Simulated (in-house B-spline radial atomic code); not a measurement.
System: the americium ion Am¹⁵⁺, configuration [Xe] 4f14 5d10 6s2. All numbers are computed, not measured: scalar-relativistic (spin-free one-electron X2C) LC-wPBE, spin-polarised, spherical fractional occupations, Fermi nucleus, basis-set limit (an in-house B-spline radial code). Radial functions and radii carry no picture-change correction.

```
Z = 95
electrons = 80.0
configuration = [Xe] 4f14 5d10 6s2
hamiltonian = x2c
method = lc_wpbe
spin_polarised = True
nucleus = fermi
rms_radius = 5.9048
mass_number = 243
atomic_mass = 243.061379889
speed_of_light = 137.035999084
```

Wanted: the number of electrons inside radius r (solid) and the radial density 4πr²ρ (dashed).

The count levels off at 80 electrons. Half of them lie within 0.279 bohr, 90 % within 0.819 bohr and 99 % within 1.38 bohr. The radial density has minima at 0.016, 0.071 and 0.20 bohr, where the count stands at 2.0, 10.9 and 30.2; these part the shells that the density resolves.

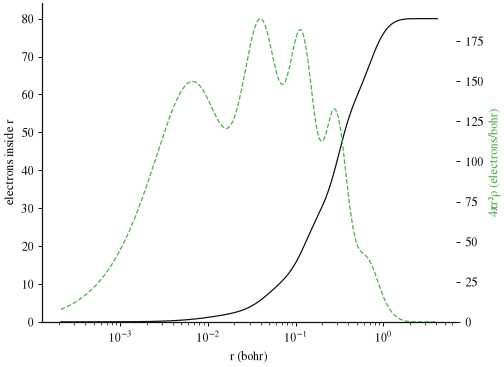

The calculation behind this took 1.7 s of wall time on one thread (processor not recorded).
